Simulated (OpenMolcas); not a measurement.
# BPH3F3 (SMILES [BH3-][P+](F)(F)F): a chain of runs

Wanted: the energy (HF/ANO-R0), then a single-point energy (CASSCF(10,10)/ANO-R1), then the energy (CASPT2(10,10)/ANO-R1) of BPH3F3. 

The results are computed with OpenMolcas 26.06.

**1. The system as given**

BPH3F3 has 8 atoms, charge 0, and is taken as a singlet. As SMILES, `[BH3-][P+](F)(F)F`. The shape is that of a GFN2-xTB optimisation.

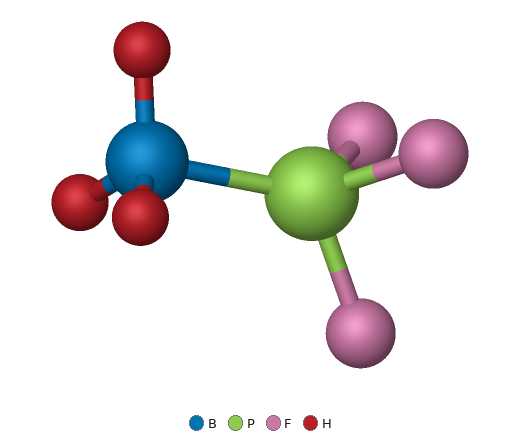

Viewed from a chosen angle; boron blue, phosphorus green, fluorine pink, hydrogen red.

**2. The energy at HF/ANO-R0 (sfX2C) (run 1)**

The input, step1.inp:

```
&gateway
 coord
 8
 angstrom
 B       -0.083970       1.003810       0.527130
 P        0.054140      -0.646920      -0.340200
 F        0.307070      -1.992980       0.458020
 F       -1.130450      -1.236380      -1.213750
 F        1.170780      -0.931760      -1.428850
 H       -1.002970       0.881620       1.259750
 H       -0.266410       1.783920      -0.341500
 H        0.951810       1.138690       1.079400
 basis=ANO-R0
 group=NoSym

&seward

&scf
 prorbitals=0
```

Started as:

```
$ export MOLCAS_MEM=1860
$ pymolcas step1.inp > step1.log
```

The program printed:

```text
--- Start Module: gateway ---
[...]
--- Stop Module: gateway /rc=_RC_ALL_IS_WELL_ ---
--- Start Module: seward ---
[...]
      Basis functions           32
--- Stop Module: seward /rc=_RC_ALL_IS_WELL_ ---
[...]
--- Start Module: scf ---
[...]
       Convergence after  10 Iterations
[...]
::    Total SCF energy                               -665.8720936171
[...]
      Total spin, S                                     0.0000000000
[...]
      Total electronic charge=   50.000000
      Total            charge=   -0.000000
[...]
      Dipole Moment (debye):
      Origin of the operator (angstrom)=    0.0689   -0.8255   -0.4336
                   X=  3.0369E-01               Y= -3.6278E+00               Z= -1.9080E+00           Total=  4.1102E+00
      Quadrupole Moment (debye*angstrom):
[...]
--- Stop Module: scf /rc=_RC_ALL_IS_WELL_ ---
[...]
```

It took 3 s on 1 thread of Intel Xeon Platinum 8488C (Sapphire Rapids), shared host; peak memory 0.38 GiB.

**3. The energy at CASSCF(10,10)/ANO-R1 (sfX2C, RICD fitting) (run 2)**

The input, step2.inp:

```
>>> EXPORT MOLCAS_PRINT=2

&GATEWAY
 Coord
 8
 angstrom
 B       -0.083970       1.003810       0.527130
 P        0.054140      -0.646920      -0.340200
 F        0.307070      -1.992980       0.458020
 F       -1.130450      -1.236380      -1.213750
 F        1.170780      -0.931760      -1.428850
 H       -1.002970       0.881620       1.259750
 H       -0.266410       1.783920      -0.341500
 H        0.951810       1.138690       1.079400
 Basis=ANO-R0
 Group=NoSym

&SEWARD

&RASSCF
 FileOrb=$CurrDir/step1.ScfOrb
 Spin=1
 Nactel=10 0 0
 Inactive=20
 Ras2=10
 OrbListing=Nothing
>>> COPY $Project.RunFile RUNFIL1
>>> COPY $Project.RasOrb INPORB

&GATEWAY
 Coord
 8
 angstrom
 B       -0.083970       1.003810       0.527130
 P        0.054140      -0.646920      -0.340200
 F        0.307070      -1.992980       0.458020
 F       -1.130450      -1.236380      -1.213750
 F        1.170780      -0.931760      -1.428850
 H       -1.002970       0.881620       1.259750
 H       -0.266410       1.783920      -0.341500
 H        0.951810       1.138690       1.079400
 Basis=ANO-R1
 Group=NoSym
 RICD

&SEWARD
>>> COPY $Project.RunFile RUNFIL2

&EXPBAS

&RASSCF
 FileOrb=$Project.ExpOrb
 Spin=1
 Nactel=10 0 0
 Inactive=20
 Ras2=10
 OrbListing=Nothing
```

Started as:

```
$ export MOLCAS_MEM=1860
$ pymolcas step2.inp > step2.log
```

The program printed:

```text
--- Start Module: gateway ---
[...]
--- Stop Module: gateway /rc=_RC_ALL_IS_WELL_ ---
[...]
      Basis functions           32
[...]
      Number of active orbitals                 10
[...]
      Spin quantum number                      0.0
[...]
      Active orbitals                           10
[...]
      Number of CSFs                         19404
[...]
      Number of root(s) required                 1
[...]
      Convergence after 22 iterations
[...]
      printout of CI-coefficients larger than  0.05 for root  1
      energy=    -665.959678
      conf/sym  1111111111     Coeff  Weight
             1  2222200000  -0.96529 0.93178
            76  2u22d0ud00   0.07735 0.00598
            90  u222du0d00   0.07838 0.00614
           116  2220200002   0.05993 0.00359
           130  22ud2000ud  -0.06305 0.00397
           171  2202200020   0.05904 0.00349
[...]
      Natural orbitals and occupation numbers for root  1
      sym 1:   1.959290   1.959110   1.985087   1.983024   1.973243   0.033059   0.033500   0.042072   0.016367   0.015248
      ************************************************************************************************************************
      *                                                    Final results                                                     *
[...]
::    RASSCF root number  1 Total energy:   -665.95967834
[...]
      Basis functions           89
[...]
--- Start Module: expbas ---
[...]
--- Stop Module: expbas /rc=_RC_ALL_IS_WELL_ ---
--- Start Module: rasscf ---
[...]
      Convergence after 24 iterations
[...]
      Natural orbitals and occupation numbers for root  1
      sym 1:   1.981512   1.980883   1.986031   1.983152   1.984168   0.013716   0.018192   0.023112   0.016324   0.012911
      ************************************************************************************************************************
      *                                                    Final results                                                     *
[...]
::    RASSCF root number  1 Total energy:   -666.83303758
[...]
      Total electronic charge=   50.000000
      Total            charge=   -0.000000
[...]
      Dipole Moment (debye):
      Origin of the operator (angstrom)=    0.0689   -0.8255   -0.4336
                   X=  7.4374E-02               Y= -5.5396E-01               Z= -3.1640E-01           Total=  6.4227E-01
      Quadrupole Moment (debye*angstrom):
[...]
--- Stop Module: rasscf /rc=_RC_ALL_IS_WELL_ ---
[...]
```

Run time: 22 s. Hardware: 1 thread of Intel Xeon Platinum 8488C (Sapphire Rapids), shared host; peak memory 0.38 GiB.

**4. A single-point energy at CASPT2(10,10)/ANO-R1 (sfX2C, RICD fitting, ipea shift 0.25 Eh, pt2 variant SS) (run 3)**

The input, step3.inp:

```
>>> EXPORT MOLCAS_PRINT=2

&GATEWAY
  COORD
  8
  angstrom
  B       -0.083970       1.003810       0.527130
  P        0.054140      -0.646920      -0.340200
  F        0.307070      -1.992980       0.458020
  F       -1.130450      -1.236380      -1.213750
  F        1.170780      -0.931760      -1.428850
  H       -1.002970       0.881620       1.259750
  H       -0.266410       1.783920      -0.341500
  H        0.951810       1.138690       1.079400
  BASIS = ANO-R1
  GROUP = NoSym
  RICD

&SEWARD

&RASSCF
  FILEORB = $CurrDir/step2.RasOrb
  SPIN = 1
  NACTEL = 10 0 0
  INACTIVE = 20
  RAS2 = 10
  ORBLISTING = Nothing

&CASPT2
  IMAGINARY = 0.2
```

Started as:

```
$ export MOLCAS_MEM=1860
$ pymolcas step3.inp > step3.log
```

The program printed:

```text
--- Start Module: gateway ---
[...]
--- Stop Module: gateway /rc=_RC_ALL_IS_WELL_ ---
[...]
      Basis functions           89
[...]
--- Start Module: rasscf ---
[...]
      Number of active orbitals                 10
[...]
      Spin quantum number                      0.0
[...]
      Active orbitals                           10
[...]
      Number of CSFs                         19404
[...]
      Number of root(s) required                 1
[...]
      Convergence after  7 iterations
[...]
      printout of CI-coefficients larger than  0.05 for root  1
      energy=    -666.833038
      conf/sym  1111111111     Coeff  Weight
             1  2222200000  -0.97906 0.95856
      Natural orbitals and occupation numbers for root  1
      sym 1:   1.981511   1.980884   1.986031   1.983153   1.984168   0.013717   0.018190   0.023112   0.016324   0.012911
      ************************************************************************************************************************
      *                                                    Final results                                                     *
[...]
::    RASSCF root number  1 Total energy:   -666.83303758
[...]
      Total electronic charge=   50.000000
      Total            charge=   -0.000000
[...]
      Dipole Moment (debye):
      Origin of the operator (angstrom)=    0.0689   -0.8255   -0.4336
                   X=  7.4430E-02               Y= -5.5406E-01               Z= -3.1649E-01           Total=  6.4240E-01
      Quadrupole Moment (debye*angstrom):
[...]
--- Stop Module: rasscf /rc=_RC_ALL_IS_WELL_ ---
[...]
--- Start Module: caspt2 ---
[...]
      E2 (Variational):          -0.7077846118
      Total energy:            -667.5408221872
[...]
      Reference weight:           0.84794
[...]
::    CASPT2 Root  1     Total energy:   -667.54082219
[...]
--- Stop Module: caspt2 /rc=_RC_ALL_IS_WELL_ ---
[...]
```

Run time: 18 s. Hardware: 1 thread of Intel Xeon Platinum 8488C (Sapphire Rapids), shared host; peak memory 0.086 GiB.

**5. Results**

```
                                                   quantity          value
                             run 1, HF/ANO-R0: total energy  -665.87209 Eh
                            run 1, HF/ANO-R0: dipole moment         4.11 D
                              run 1, HF/ANO-R0: HOMO energy      -13.74 eV
                              run 1, HF/ANO-R0: LUMO energy        4.99 eV
                            run 1, HF/ANO-R0: HOMO–LUMO gap       18.73 eV
                  run 2, CASSCF(10,10)/ANO-R1: total energy  -666.83304 Eh
run 2, CASSCF(10,10)/ANO-R1: dipole moment (CASSCF density)         0.64 D
                  run 3, CASPT2(10,10)/ANO-R1: total energy  -667.54082 Eh
run 3, CASPT2(10,10)/ANO-R1: dipole moment (CASSCF density)         0.64 D
```

Mulliken charges (run 1, HF/ANO-R0) run from -1.10 on B1 to +1.38 on P2; they depend strongly on the basis. Mulliken charges (run 2, CASSCF(10,10)/ANO-R1) run from -0.44 on B1 to +0.97 on P2.
